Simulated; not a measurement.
**Single-point calculation of La$_{3}$In**

La$_{3}$In (4 atoms in the cell), computed with DFT PBE, scalar-relativistic, plane waves, PAW, no spin polarisation.

It belongs to a series of runs on one base structure; here: volume 32.687 Å³/atom. Figures and captions count atoms from 1; the log counts them from 0 in places.

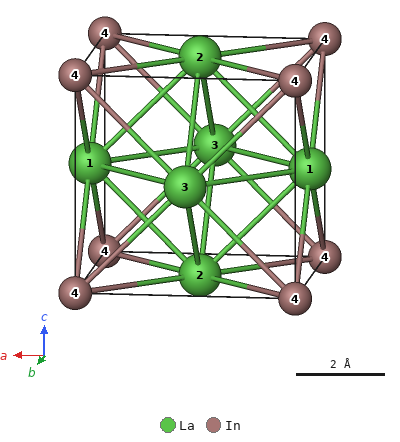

Figure 1. The structure (ball-and-stick view of the cell of the calculation, seen at an oblique angle; atoms are numbered from 1 in the order of the input). An atom can appear more than once, as a periodic image.

### Input file
```yaml
crystal:
  lattice:
    - [5.0754950595, 0.0, 0.0]
    - [0.0, 5.0754950595, 0.0]
    - [0.0, 0.0, 5.0754950595]
  atoms:
    - { symbol: La, position: [0.0, 0.5, 0.5] }
    - { symbol: La, position: [0.5, 0.5, 0.0] }
    - { symbol: La, position: [0.5, 0.0, 0.5] }
    - { symbol: In, position: [0.0, 0.0, 0.0] }
basis:
  ecutwfc: 420
  ecutrho_ratio: 4
kpoints:
  mp_grid: { grid: [8, 8, 8] }
hamiltonian:
  xc: pbe
scf:
  occupations: { method: gaussian, width: 0.05 }
output:
  forces: true
  stress: true
  eigenvalues: true
```

Machine: 2 threads of Arm Neoverse V2, 24 GiB of memory available, shared host.

Launch command:
```bash
dft run input.yaml --threads 2 --pin off --max-ram 2662MiB --backend cpu --events-out ev --progress --plain --runs-dir out
```

### The program's output
```
Engine: dft, aarch64-unknown-linux-gnu
Pseudopotentials: kind: paw
Pseudopotential: La, paw, valence charge 11, recommended cutoff 420 eV (normal), La.paw
Pseudopotential: In, paw, valence charge 13, recommended cutoff 420 eV (normal), In.paw
Functional definition: PBE
  parameter kappa = 0.804
  parameter beta = 0.06672455060314922
  exchange = pbe_x(kappa = kappa, mu = beta*pi^2/3)
  correlation = pbe_c(beta = beta)
Crystal: 4 atoms, lattice volume = 130.748 Å³
Basis set: ecut = 420 eV, 2517 PW (Γ), exchange–correlation on 72×72×72 points (8 copies of the dense FFT grid, shifted against one another)
Bands: 28, of which v1, the nominal top of the filled ones, is band 23 counted from 1 (22 counted from 0)
Symmetry: 48 space group operations
Space group: Pm-3m (ITA 221), of the structure as read, at distance tolerance 5.1e-5 Å
k-points: 35 of 512
Non-local potential: La, projectors of the file, l = 0: 3, l = 1: 2, l = 2: 2, l = 3: 3
Non-local potential: In, projectors of the file, l = 0: 2, l = 1: 2, l = 2: 2, l = 3: 2
PAW form: soft (Blöchl's): semilocal exchange-correlation on the pseudo side does not see the compensation charge
PAW one-centre angular grid: La, 590 points (default); XC on 64 Gauss nodes
PAW one-centre angular grid: In, 590 points (default); XC on 64 Gauss nodes
Initial density: superposition of atomic densities (neutral atoms: chi_scale 0, normalization atom), corrected by the library's trained network
Initial wavefunctions: pseudopotential atomic-orbital guess
Functional: x = pbe(κ = 0.804, μ = 0.2195149727645171), c = pbe(β = 0.06672455060314922)
SCF iter   1: F=—  HF=-24349.354194 eV  |F-HF|=—  |Δ(HF+E_count)|=         —  Δρ=4.42e-3  dr2=6.01e-2  ethr=1.77e-3  ⟨swp⟩=5.7  Hψ=4462  notcnv=0
preconditioner: auto → Kerker (q_TF=auto, 2.292 Å⁻¹)  [metal: Δε(μ)=0.031 eV  Ē_g=12.141 eV  σ=0.050 eV  W_gap=0.33  n_scr=26 (ndim 8)  ℏωp=20.5 eV  f_vac=0.000  D(μ)=6.45/eV (n_scr^D=56)]
SCF iter   2: F=—  HF=-24349.344095 eV  |F-HF|=—  |Δ(HF+E_count)|=   1.01e-2  Δρ=2.90e-3  dr2=2.76e-2  ethr=1.31e-4  ⟨swp⟩=2.0  Hψ=1353  notcnv=0  defer=5
SCF iter   3: F=—  HF=-24349.338210 eV  |F-HF|=—  |Δ(HF+E_count)|=   5.89e-3  Δρ=7.66e-4  dr2=7.18e-4  ethr=6.00e-5  ⟨swp⟩=2.4  Hψ=1421  notcnv=0  defer=5
SCF iter   4: F=—  HF=-24349.338059 eV  |F-HF|=—  |Δ(HF+E_count)|=   1.51e-4  Δρ=3.06e-4  dr2=1.32e-4  ethr=1.56e-6  ⟨swp⟩=2.0  Hψ=1541  notcnv=0  defer=5
SCF iter   5: F=—  HF=-24349.338060 eV  |F-HF|=—  |Δ(HF+E_count)|=   1.17e-6  Δρ=6.11e-5  dr2=2.89e-6  ethr=2.88e-7  ⟨swp⟩=2.6  Hψ=1632  notcnv=0  defer=5
SCF iter   6: F=—  HF=-24349.338141 eV  |F-HF|=—  |Δ(HF+E_count)|=   8.08e-5  Δρ=9.87e-6  dr2=1.21e-7  ethr=6.28e-9  ⟨swp⟩=2.3  Hψ=1547  notcnv=0  defer=9
SCF iter   7: F=-24349.338141 eV  HF=-24349.338141 eV  |F-HF|=1.02e-9  |Δ(HF+E_count)|=   3.05e-8  Δρ=1.70e-6  dr2=2.90e-9  ethr=2.17e-10  ⟨swp⟩=9.2  Hψ=4585  notcnv=0
SCF 1 converged in 7 iterations: F = -24349.338141 eV  dr2 = 2.90e-9
  greatest PAW one-centre occupation: 0.979 electrons in one spin orbital (limit 2), on the In atom at site 3 (counted from 0), in its partial waves of l = 2
```

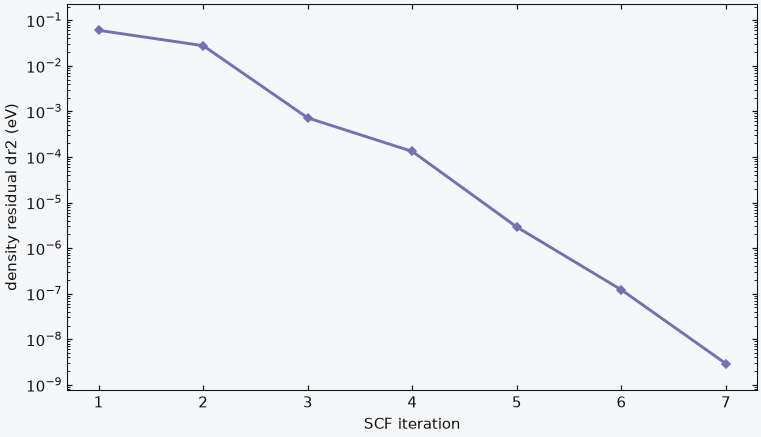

Figure 2. Convergence of the self-consistent field: density residual dr2 against the SCF iteration. The residual falls at every step.

```
SCF converged after 7 iterations
Free energy (F): -24349.338141 eV
Harris-Foulkes:  -24349.338141 eV  (|F-HF|=1.02e-9)
Internal energy: -24349.329944 eV  (E = F + TS)
E sigma→0 (E₀):  -24349.334043 eV
Entropy (-TS):   -0.008197 eV (-2.049 meV/atom)
Fermi energy:    11.415528 eV
--- Per-component energies (eV) ---
  E_band       = -123.861056
  E_kinetic    = 823.350992
  E_local      = -2109.507675  (includes V_loc(G=0)·N_el)
  E_nonlocal   = 649.718448
  E_hartree    = 773.362767
  E_xc         = -634.743147
  E_vxc        = -543.993539  (∫ρ·V_xc dr)
  E_paw        = -20401.385899  (= ΣΔE_a)
  E_vpaw       = -490.154599  (= ΣTr[D̂ρ^β])
  E_aug_tail   = 0.000024  (compensation charges beyond the density's cutoff)
  E_ewald      = -3450.125455
  E_smearing   = -0.008197  (= −TS)
  E_closure    = 0.000000  (closes the sum)
  Σ components = -24349.338141   (vs F -24349.338141, Δ=0.00e0)
--- Forces (eV/Å), atoms counted from 1 ---
  atom   1  La     0.00000000     0.00000000     0.00000000
  atom   2  La     0.00000000     0.00000000    -0.00000000
  atom   3  La     0.00000000    -0.00000000    -0.00000000
  atom   4  In    -0.00000000    -0.00000000    -0.00000000
  max |Σ_I F_I| component: 2.43e-29 eV/Å
--- Stress (GPa, compression-positive) ---
       -0.001714       0.000000       0.000000
        0.000000      -0.001714       0.000000
        0.000000       0.000000      -0.001714
  P = ⅓ Tr σ = -0.0017 GPa (-0.017 kbar)
--- Band table (eV; the first three rows and the last of 35) ---
  k-point 0: bands = ["-21.4498", "-21.1347", "-21.1347", "-5.6909", "-5.6909", "-5.6909", "-4.8458", "-4.8458", "-4.8458", "-4.4072", "-4.4072", "-4.4072", "-2.3555", "-2.3555", "-2.3555", "-2.3459", "-2.3459", "5.5707", "8.7937", "10.5176", "10.5176", "10.5603", "10.5603", "10.5603", "12.1956", "12.1956", "12.1956", "12.8056"]
  k-point 1: bands = ["-21.4394", "-21.1456", "-21.1346", "-5.6659", "-5.6659", "-5.6530", "-4.8591", "-4.8591", "-4.8551", "-4.4699", "-4.4291", "-4.4291", "-2.3554", "-2.3503", "-2.3503", "-2.3444", "-2.3417", "5.6878", "8.9403", "10.3710", "10.5964", "10.6089", "10.6089", "10.6669", "12.0961", "12.1484", "12.1484", "12.7611"]
  k-point 2: bands = ["-21.4105", "-21.1757", "-21.1341", "-5.5979", "-5.5979", "-5.5414", "-4.9001", "-4.9001", "-4.8774", "-4.6401", "-4.4802", "-4.4802", "-2.3551", "-2.3405", "-2.3378", "-2.3378", "-2.3316", "6.0067", "9.3306", "9.8930", "10.6866", "10.6866", "10.6923", "11.0856", "12.1180", "12.1480", "12.1480", "12.6375"]
  k-point 34: bands = ["-21.2377", "-21.2377", "-21.2377", "-6.1555", "-5.5842", "-5.5842", "-5.5842", "-4.4531", "-4.4531", "-4.4073", "-4.4073", "-4.4073", "-2.3540", "-2.3540", "-2.3540", "-2.3319", "-2.3319", "6.0767", "10.3114", "10.3114", "10.3114", "11.6631", "11.6631", "11.6631", "12.6214", "12.8001", "12.8001", "12.8001"]
```

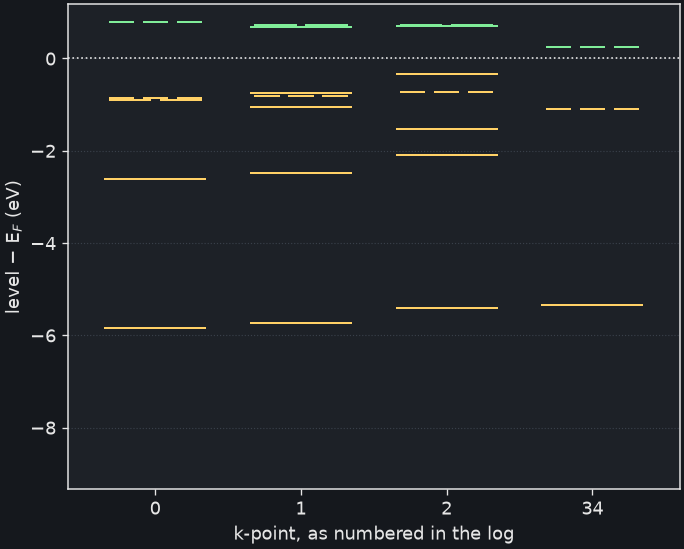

Figure 3. Kohn–Sham levels near the Fermi level (dotted) at the few k-points that the log prints; levels within 0.02 eV of each other stand side by side. The system is metallic on the full mesh.

### Results in brief

```tsv
quantity	value
outcome	converged
space group (tolerance 0.01 Å)	Pm-3m (221)
electrons treated	46
free energy	−24349.3381 eV
Fermi energy	11.416 eV
gap on the k-point mesh	none (metallic)
pressure	0.00 GPa
largest force (length of the vector)	under 0.001 eV/Å
wall time	4.5 s (CPU time 8.7 s)
peak memory	0.45 GiB
```
